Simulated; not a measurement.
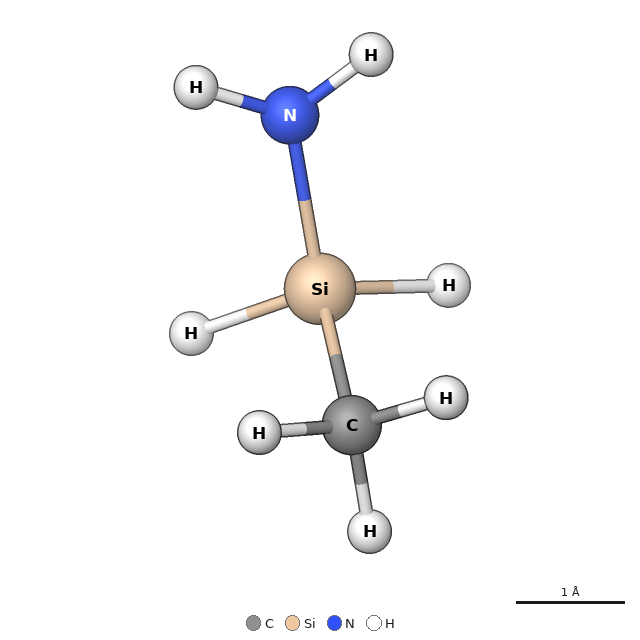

Ball-and-stick drawing of a structure. Every bond is drawn as one stick, whatever its order.

The computed structure is the end point of a PBE0-D4/def2-TZVP optimisation.

Count the atoms of each element.

CH₇NSi, 10 atoms: 1 carbon, 7 hydrogen, 1 nitrogen and 1 silicon.

How many atoms are distinct by symmetry?

7: 1 C, 1 Si, 1 N, 1 H, 2 H, 2 H, 2 H.

Count the bonded pairs by element.

3 C–H, 2 Si–H, 2 N–H, 1 C–Si, 1 N–Si.

Give a SMILES string for it.

C[SiH2]N

Name functional groups in it.

Among them: Si–H bond, Si–N bond.

The parts below concern this one geometry. Atoms keep their numbers from picture to picture.

**Geometry**

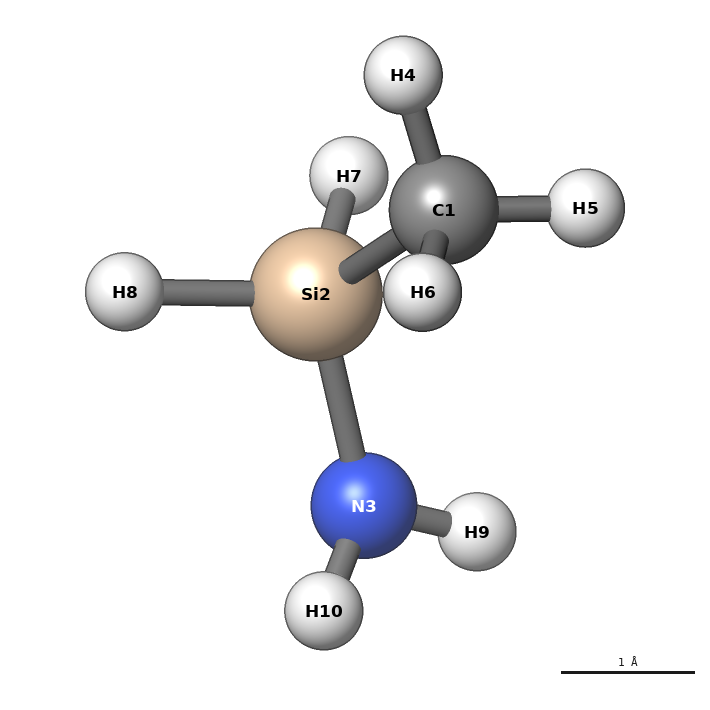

The atoms are numbered.

Describe the coordination of atom 1.

C1 has 4 neighbours (Si2 at 1.87, H4 at 1.09, H5 at 1.09, H6 at 1.09 Å); the arrangement is tetrahedral.

What is the geometry at Si2?

Si2 has 4 neighbours (C1 at 1.87, N3 at 1.72, H7 at 1.49, H8 at 1.49 Å); the arrangement is tetrahedral.

**Charges**

The questions are on Mulliken charges. Properties computed with RKS B3LYP-D4/def2-TZVPP.

Which atom carries the highest charge (most positive or least negative)?

Si2 (0.43 e).

And the lowest?

N3 (−0.41 e).

Give the Mulliken charges atom by atom.

```tsv
atom	value (e)
C1	−0.37
Si2	0.43
N3	−0.41
H4	0.09
H5	0.09
H6	0.09
H7	−0.09
H8	−0.09
H9	0.13
H10	0.13
```

**Vibrations**

Harmonic vibrations computed with RKS PBE0-D4/def2-TZVP at a stationary point of the same level.

List the wavenumbers.

24 modes: 145, 174, 235, 330, 471, 660, 669, 749, 852, 894, 909, 933, 941, 1272, 1447, 1448, 1583, 2207, 2209, 3042, 3125, 3130, 3610, 3704 cm⁻¹.

**Dipole moment**

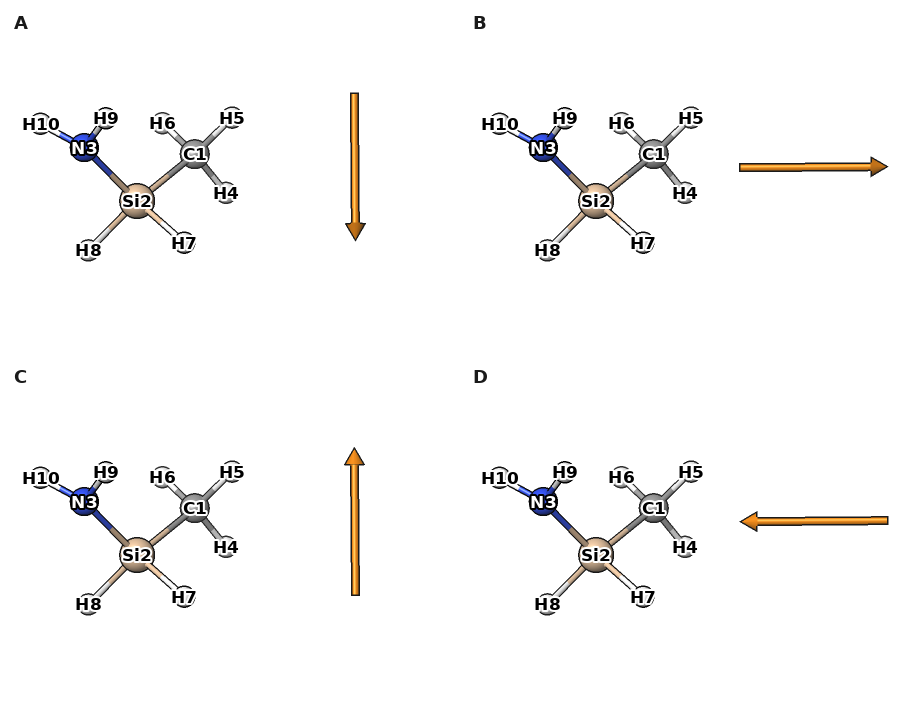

The same molecule four times, each with an arrow. Method: RKS PBE0-D4/def2-TZVP.

Which arrow points along the dipole moment, from the negative to the positive end?

C. The dipole moment is 1.54 D; it points from the side of H7, H8 to the side of H5, H6 (the outermost atoms at the two ends).

Mulliken values depend strongly on the basis set and can even reverse the polarity of a bond.

Wall times with 10 atoms in the input: B3LYP-D4/def2-TZVPP single point, 4.1 s; PBE0-D4/def2-TZVP relaxation, 20 s; PBE0-D4/def2-TZVP vibrational analysis, 96 s. They ran on 2 threads (processor not recorded). This isn't a like-for-like benchmark. The program was a development build.
